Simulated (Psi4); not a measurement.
# Property calculation, with input and output: O2

System: O2, multiplicity 3.
Method: PBE/cc-pVQZ-F12, UKS (Psi4 1.11).

The geometry comes from this level: GFN2-xTB.

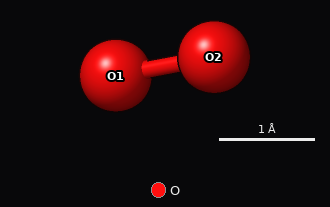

The structure as given in the input (ball-and-stick view, seen at a tilt; atoms are numbered from 1 in the order of the input).

Input (run.py):
```python
import psi4

psi4.set_memory(1600000000)
psi4.set_num_threads(1)
psi4.core.set_output_file('o2.out', False)

molecule = psi4.geometry("""
0 3
O      0.97685613    -0.31603780     0.50313958
O     -0.97685613     0.31603780    -0.50313958
units au
symmetry c1
""")

psi4.set_options({
    'basis': 'cc-pVQZ-F12',
    'reference': 'uks',
    'puream': True,
    'scf_type': 'df',
    'dft_radial_points': 99,
    'dft_spherical_points': 590,
    'maxiter': 150,
})

e_tot, wfn = psi4.energy("pbe", molecule=molecule, return_wfn=True)
psi4.oeprop(wfn, "DIPOLE", "QUADRUPOLE", "MULLIKEN_CHARGES", "LOWDIN_CHARGES", title="PBE")
print(f'total energy {e_tot:.8f} hartree = {e_tot * 27.211386:.5f} eV')
```

Hardware: 1 thread of Intel Xeon (Granite Rapids), 16 GiB of memory available, shared host.

Run as:
```bash
python run.py
```

What the program printed:
```
=> Loading Basis Set <=

    Name: CC-PVQZ-F12
    Role: ORBITAL
    Keyword: BASIS

         ---------------------------------------------------------
                                   SCF
                              UKS Reference
                        1 Threads,   1525 MiB Core
         ---------------------------------------------------------

  ==> Geometry <==

    Molecular point group: c1
    Full point group: D_inf_h

    Geometry (in Bohr), charge = 0, multiplicity = 3:

       Center              X                  Y                   Z               Mass
    ------------   -----------------  -----------------  -----------------  -----------------
         O            1.143362246495     0.000000000000    -0.000000000000    15.994914619570
         O           -1.143362246495    -0.000000000000     0.000000000000    15.994914619570

  Running in c1 symmetry.

  Rotational constants: A = ************  B =      1.43951  C =      1.43951 [cm^-1]
  Rotational constants: A = ************  B =  43155.41689  C =  43155.41689 [MHz]
  Nuclear repulsion =   27.987630427800006

  Charge       = 0
  Multiplicity = 3
  Electrons    = 16
  Nalpha       = 9
  Nbeta        = 7

  ==> Algorithm <==

  SCF Algorithm Type is DF.
  DIIS enabled.
  MOM disabled.
  Fractional occupation disabled.
  Guess Type is SAD.
  Energy threshold   = 1.00e-06
  Density threshold  = 1.00e-06
  Integral threshold = 1.00e-12

  ==> Primary Basis <==

  Basis Set: CC-PVQZ-F12
    Blend: CC-PVQZ-F12
    Number of shells: 46
    Number of basis functions: 174
    Number of Cartesian functions: 224
    Spherical Harmonics?: true
    Max angular momentum: 4

  ==> DFT Potential <==

   => LibXC <=

    Version 7.1.2

   => Composite Functional: PBE <=

    PBE GGA Exchange-Correlation Functional

    Deriv               =              1
    GGA                 =           TRUE
    Meta                =          FALSE

    Exchange Hybrid     =          FALSE
    MP2 Hybrid          =          FALSE

   => Exchange Functionals <=

    1.0000     XC_GGA_X_PBE

   => Correlation Functionals <=

    1.0000     XC_GGA_C_PBE

   => LibXC Density Thresholds  <==

    XC_GGA_C_PBE:  1.00E-12
    XC_GGA_X_PBE:  1.00E-15

   => Molecular Quadrature <=

    Radial Scheme          =       TREUTLER
    Pruning Scheme         =           NONE
    Nuclear Scheme         =       TREUTLER

    Blocking Scheme        =         OCTREE
    BS radius alpha        =              1
    Pruning alpha          =              1
    Radial Points          =             99
    Spherical Points       =            590
    Total Points           =         115296
    Total Blocks           =            936
    Max Points             =            256
    Max Functions          =            174
    Weights Tolerance      =       1.00E-15

   => Loading Basis Set <=

    Name: (CC-PVQZ-F12 AUX)
    Role: JKFIT
    Keyword: DF_BASIS_SCF

  ==> Integral Setup <==

  DFHelper Memory: AOs need 0.075 GiB; user supplied 0.628 GiB.
  SCF_SUBTYPE=INCORE selected. In-core MEM_DF algorithm will be used.
  Using in-core AOs.

  ==> MemDFJK: Density-Fitted J/K Matrices <==

    J tasked:                   Yes
    K tasked:                    No
    wK tasked:                   No
    Memory [MiB]:               643
    Algorithm:                 Core
    Schwarz Cutoff:           1E-12
    Mask sparsity (%):       0.0595
    Fitting Condition:        1E-10

   => Auxiliary Basis Set <=

  Basis Set: (CC-PVQZ-F12 AUX)
    Blend: CC-PV5Z-JKFIT
    Number of shells: 64
    Number of basis functions: 292
    Number of Cartesian functions: 432
    Spherical Harmonics?: true
    Max angular momentum: 6

  Cached 100.0% of DFT collocation blocks in 0.490 [GiB].

  Minimum eigenvalue in the overlap matrix is 1.0952226828E-04.
  Reciprocal condition number of the overlap matrix is 1.7868666999E-05.
    Using symmetric orthogonalization.

  ==> Pre-Iterations <==

  SCF Guess: Superposition of Atomic Densities via on-the-fly atomic UHF (no occupation information).

   -------------------------
    Irrep   Nso     Nmo
   -------------------------
     A        174     174
   -------------------------
    Total     174     174
   -------------------------

  ==> Iterations <==

                           Total Energy        Delta E     RMS |[F,P]|

   @DF-UKS iter SAD:  -149.96838438299250   -1.49968e+02   0.00000e+00
   @DF-UKS iter   1:  -150.23097910252810   -2.62595e-01   1.71259e-03 DIIS/ADIIS
   @DF-UKS iter   2:  -150.23213220446564   -1.15310e-03   1.61784e-03 DIIS/ADIIS
   @DF-UKS iter   3:  -150.25843111115813   -2.62989e-02   1.93724e-04 DIIS/ADIIS
   @DF-UKS iter   4:  -150.25879495446728   -3.63843e-04   4.28821e-05 DIIS
   @DF-UKS iter   5:  -150.25881145999571   -1.65055e-05   2.32936e-06 DIIS
   @DF-UKS iter   6:  -150.25881153372003   -7.37243e-08   3.74320e-07 DIIS
  Energy and wave function converged.

  ==> Post-Iterations <==

   Electrons on quadrature grid:
      Nalpha   =    9.0000000053 ; deviation = 5.349e-09
      Nbeta    =    7.0000000028 ; deviation = 2.758e-09
      Ntotal   =   16.0000000081 ; deviation = 8.108e-09

   @Spin Contamination Metric:   4.657869648E-03
   @S^2 Expected:                2.000000000E+00
   @S^2 Observed:                2.004657870E+00
   @S   Expected:                1.000000000E+00
   @S   Observed:                1.000000000E+00

    Orbital Energies [Eh]
    ---------------------

    Alpha Occupied:

       1A    -18.904235     2A    -18.904162     3A     -1.207762
       4A     -0.754169     5A     -0.498481     6A     -0.497459
       7A     -0.497459     8A     -0.251456     9A     -0.251456

    Alpha Virtual:

      10A      0.027361    11A      0.028377    12A      0.050307
      13A      0.050307    14A      0.098471    15A      0.102022
      16A      0.102022    17A      0.142124    18A      0.222666
      19A      0.336283    20A      0.336283    21A      0.364039
      22A      0.403707    23A      0.403707    24A      0.443949
      25A      0.488772    26A      0.650767    27A      0.661176
      28A      0.661176    29A      0.842199    30A      0.842199
      31A      0.980766    32A      0.980766    33A      1.138100
      34A      1.218009    35A      1.218009    36A      1.275352
      37A      1.275352    38A      1.339029    39A      1.351788
      40A      1.351788    41A      1.468417    42A      1.468417
      43A      1.473279    44A      1.631767    45A      1.648539
      46A      1.648539    47A      1.794683    48A      1.822578
      49A      1.822578    50A      1.972859    51A      1.972859
      52A      2.229016    53A      2.289880    54A      2.289880
      55A      2.465186    56A      2.465186    57A      2.545492
      58A      2.545492    59A      2.598591    60A      2.598591
      61A      2.656609    62A      2.656609    63A      2.738700
      64A      2.738700    65A      2.748071    66A      2.929294
      67A      2.929294    68A      2.941793    69A      2.941793
      70A      3.044890    71A      3.044890    72A      3.095529
      73A      3.439141    74A      3.439141    75A      3.493511
      76A      3.493511    77A      3.510584    78A      3.836947
      79A      3.836947    80A      3.845782    81A      3.845782
      82A      3.900692    83A      3.931731    84A      4.151797
      85A      4.151797    86A      4.236084    87A      4.810233
      88A      4.908042    89A      4.908042    90A      4.931904
      91A      4.931904    92A      5.100213    93A      5.100213
      94A      5.108492    95A      5.108492    96A      5.210422
      97A      5.210422    98A      5.342174    99A      5.342174
     100A      5.397501   101A      5.468598   102A      5.745381
     103A      5.745381   104A      6.626303   105A      6.626303
     106A      7.581830   107A      7.952936   108A      7.952936
     109A      8.141469   110A      8.141469   111A      8.229079
     112A      8.295537   113A      8.295537   114A      8.325242
     115A      8.325242   116A      8.509217   117A      8.509217
     118A      8.747254   119A      8.747254   120A      8.915565
     121A      8.915565   122A      8.967904   123A      8.967905
     124A      9.306509   125A      9.306509   126A      9.470018
     127A      9.625149   128A      9.625149   129A      9.798945
     130A      9.906779   131A      9.906779   132A     10.413693
     133A     11.481318   134A     11.481318   135A     11.497352
     136A     12.881493   137A     12.922398   138A     12.922398
     139A     13.214449   140A     13.214449   141A     13.748120
     142A     15.109778   143A     15.121898   144A     15.121898
     145A     15.197102   146A     15.197102   147A     15.295916
     148A     15.295916   149A     15.727615   150A     15.727615
     151A     15.733222   152A     15.733223   153A     16.883429
     154A     16.883429   155A     17.181344   156A     17.995811
     157A     26.457791   158A     26.457795   159A     26.610756
     160A     26.610760   161A     26.954209   162A     26.954209
     163A     27.598278   164A     27.598278   165A     28.032451
     166A     28.333808   167A     44.389279   168A     44.389279
     169A     44.499986   170A     44.499986   171A     45.451239
     172A     46.176961   173A     60.691134   174A     62.797686

    Beta Occupied:

       1A    -18.878067     2A    -18.877993     3A     -1.164051
       4A     -0.688251     5A     -0.465143     6A     -0.428972
       7A     -0.428972

    Beta Virtual:

       8A     -0.166403     9A     -0.166403    10A      0.037027
      11A      0.038363    12A      0.057795    13A      0.057795
      14A      0.102262    15A      0.111914    16A      0.111914
      17A      0.169147    18A      0.239481    19A      0.352323
      20A      0.352323    21A      0.369662    22A      0.424512
      23A      0.424512    24A      0.454448    25A      0.503322
      26A      0.669500    27A      0.686096    28A      0.686096
      29A      0.859905    30A      0.859905    31A      1.017350
      32A      1.017350    33A      1.147973    34A      1.233112
      35A      1.233112    36A      1.313317    37A      1.313317
      38A      1.353895    39A      1.394590    40A      1.394590
      41A      1.484208    42A      1.489038    43A      1.489038
      44A      1.659524    45A      1.665197    46A      1.665197
      47A      1.822855    48A      1.856534    49A      1.856534
      50A      1.991400    51A      1.991400    52A      2.246936
      53A      2.315765    54A      2.315765    55A      2.491782
      56A      2.491782    57A      2.567369    58A      2.567369
      59A      2.644521    60A      2.644521    61A      2.675569
      62A      2.675569    63A      2.752710    64A      2.752710
      65A      2.778431    66A      2.975360    67A      2.975360
      68A      2.995116    69A      2.995116    70A      3.068777
      71A      3.068777    72A      3.111476    73A      3.471797
      74A      3.471797    75A      3.518840    76A      3.518840
      77A      3.543386    78A      3.887853    79A      3.887853
      80A      3.903472    81A      3.903472    82A      3.935290
      83A      3.956707    84A      4.181518    85A      4.181518
      86A      4.259142    87A      4.835217    88A      4.957235
      89A      4.957235    90A      4.987234    91A      4.987234
      92A      5.141671    93A      5.141671    94A      5.168765
      95A      5.168765    96A      5.223740    97A      5.223740
      98A      5.416040    99A      5.416040   100A      5.435300
     101A      5.505825   102A      5.795796   103A      5.795796
     104A      6.665215   105A      6.665215   106A      7.620018
     107A      7.988039   108A      7.988039   109A      8.190327
     110A      8.190327   111A      8.258883   112A      8.327895
     113A      8.327895   114A      8.403431   115A      8.403431
     116A      8.589143   117A      8.589143   118A      8.863365
     119A      8.863365   120A      8.971945   121A      8.971945
     122A      9.080001   123A      9.080001   124A      9.369423
     125A      9.369423   126A      9.499974   127A      9.678063
     128A      9.678063   129A      9.829392   130A      9.955161
     131A      9.955162   132A     10.486868   133A     11.530619
     134A     11.530619   135A     11.564538   136A     12.906907
     137A     13.000982   138A     13.000982   139A     13.294081
     140A     13.294081   141A     13.789748   142A     15.171381
     143A     15.252722   144A     15.252722   145A     15.283320
     146A     15.283320   147A     15.426745   148A     15.426745
     149A     15.784729   150A     15.784729   151A     15.819215
     152A     15.819216   153A     16.938499   154A     16.938499
     155A     17.218623   156A     18.017961   157A     26.563043
     158A     26.563047   159A     26.715581   160A     26.715584
     161A     27.008630   162A     27.008630   163A     27.652008
     164A     27.652008   165A     28.066129   166A     28.378612
     167A     44.459168   168A     44.459168   169A     44.570130
     170A     44.570130   171A     45.476497   172A     46.202997
     173A     60.726960   174A     62.829438

    Final Occupation by Irrep:
              A
    DOCC [     7 ]
    SOCC [     2 ]
    NA   [     9 ]
    NB   [     7 ]

  @DF-UKS Final Energy:  -150.25881153372003

   => Energetics <=

    Nuclear Repulsion Energy =             27.9876304278000063
    One-Electron Energy =                -261.7353096494661600
    Two-Electron Energy =                 100.3737143302290633
    DFT Exchange-Correlation Energy =     -16.8848466422829624
    Empirical Dispersion Energy =           0.0000000000000000
    VV10 Nonlocal Energy =                  0.0000000000000000
    Total Energy =                       -150.2588115337200350

  UHF NO Occupations:
  HONO-2 :    7  A 1.9992046
  HONO-1 :    8  A 1.0000000
  HONO-0 :    9  A 1.0000000
  LUNO+0 :   10  A 0.0007954
  LUNO+1 :   11  A 0.0007954
  LUNO+2 :   12  A 0.0004572
  LUNO+3 :   13  A 0.0002390

Computation Completed

Properties will be evaluated at   0.000000,   0.000000,   0.000000 [a0]

Properties computed using the SCF density matrix

 Multipole Moments:

 ------------------------------------------------------------------------------------
     Multipole            Electronic (a.u.)      Nuclear  (a.u.)        Total (a.u.)
 ------------------------------------------------------------------------------------

 L = 1.  Multiply by 2.5417464519 to convert [e a0] to [Debye]
 Dipole X            :          0.0000000            0.0000000            0.0000000
 Dipole Y            :         -0.0000000            0.0000000           -0.0000000
 Dipole Z            :         -0.0000000            0.0000000           -0.0000000
 Magnitude           :                                                    0.0000000

 ------------------------------------------------------------------------------------

	total time  =          6 seconds =       0.10 minutes

Properties will be evaluated at   0.000000,   0.000000,   0.000000 [a0]

Properties computed using the PBE density matrix

 Multipole Moments:

 ------------------------------------------------------------------------------------
     Multipole            Electronic (a.u.)      Nuclear  (a.u.)        Total (a.u.)
 ------------------------------------------------------------------------------------

 L = 1.  Multiply by 2.5417464519 to convert [e a0] to [Debye]
 Dipole X            :          0.0000000            0.0000000            0.0000000
 Dipole Y            :         -0.0000000            0.0000000           -0.0000000
 Dipole Z            :         -0.0000000            0.0000000           -0.0000000
 Magnitude           :                                                    0.0000000

 L = 2.  Multiply by 1.3450342976 to convert [e a0^2] to [Debye ang]
 Quadrupole XX       :        -28.8186849           20.9164356           -7.9022492
 Quadrupole XY       :         -0.0000000            0.0000000           -0.0000000
 Quadrupole XZ       :          0.0000000           -0.0000000            0.0000000
 Quadrupole YY       :         -7.5365592            0.0000000           -7.5365592
 Quadrupole YZ       :         -0.0000000           -0.0000000           -0.0000000
 Quadrupole ZZ       :         -7.5365592            0.0000000           -7.5365592
 Traceless XX        :        -14.1880838           13.9442904           -0.2437934
 Traceless YY        :          7.0940419           -6.9721452            0.1218967
 Traceless ZZ        :          7.0940419           -6.9721452            0.1218967

 ------------------------------------------------------------------------------------
  Mulliken Charges: (a.u.)
   Center  Symbol    Alpha    Beta     Spin     Total
       1     O     4.50000  3.50000  1.00000  0.00000
       2     O     4.50000  3.50000  1.00000 -0.00000

   Total alpha =  9.00000, Total beta =  7.00000, Total charge =  0.00000

  Lowdin Charges: (a.u.)
   Center  Symbol    Alpha    Beta     Spin     Total
       1     O     4.50000  3.50000  1.00000  0.00000
       2     O     4.50000  3.50000  1.00000 -0.00000

  Total alpha =  9.00000, Total beta =  7.00000, Total charge =  0.00000
```

Standard output:
```
total energy -150.25881153 hartree = -4088.75052 eV
```

Results in brief:

| quantity | value |
| --- | --- |
| outcome | converged |
| total energy | −150.258812 hartree |
| basis functions | 174 |
| ⟨S²⟩ | 2.005 |
| dipole moment | 0.00 D |
| wall time | 7.2 s |
| peak memory | 0.81 GiB |
